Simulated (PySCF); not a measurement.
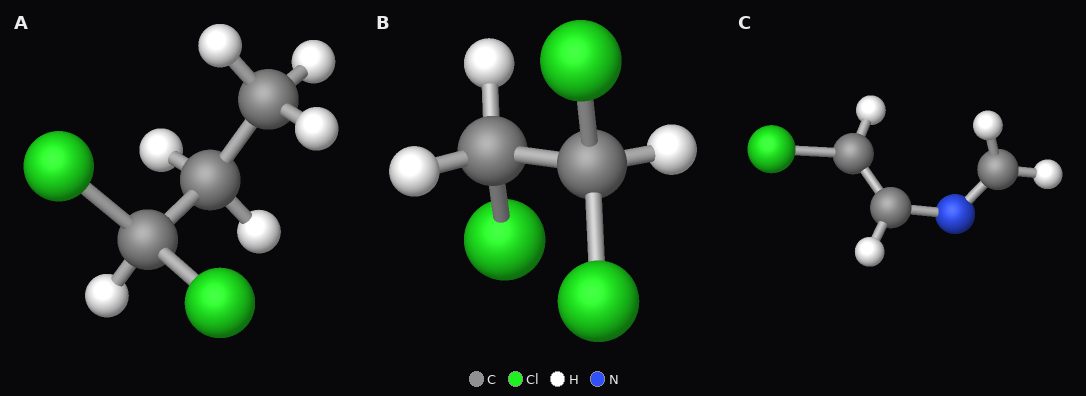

The picture comes from a calculation with PySCF.

Question: Which panel belongs to which SMILES?
(1) CCC(Cl)Cl
(2) C=N/C=C/Cl
(3) ClCC(Cl)Cl

Answer: A is (1), B is (3), C is (2).

Cost: 3 timed runs behind this (inputs of 8 to 11 atoms) needed 20 to 21 s of wall time each, on one thread of Arm Neoverse V1. The hosts were shared with other jobs.
